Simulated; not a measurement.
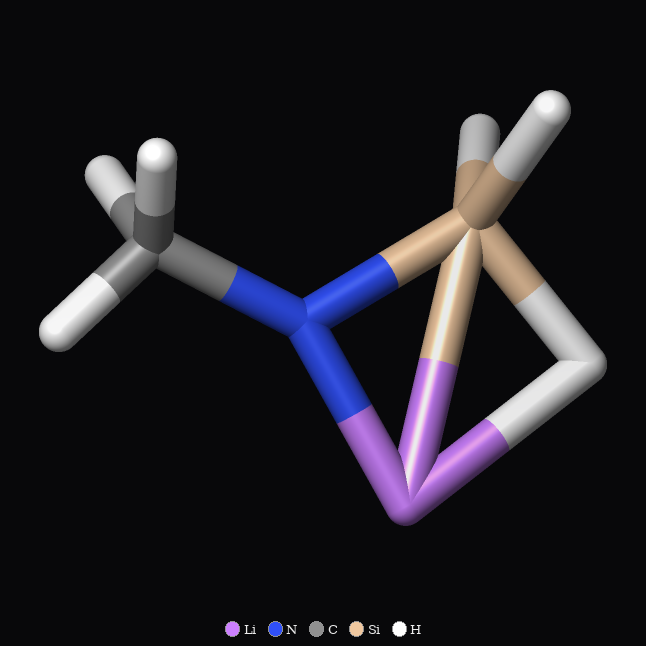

The geometry was computed by an optimisation with PBE-D4/def2-SVP. No frequency run is at hand to confirm it as a minimum. Level of theory: RKS PBE-D4/def2-SVP.

Computed properties:

The species is CH₆LiNSi.
- dipole moment: 4.34 D
- dispersion correction: −17.9 kJ/mol

Time and hardware: the run behind this (10 atoms in its input) took 21 s of wall time on 2 threads of Arm Neoverse V2. The host was shared, and the program was a development build.
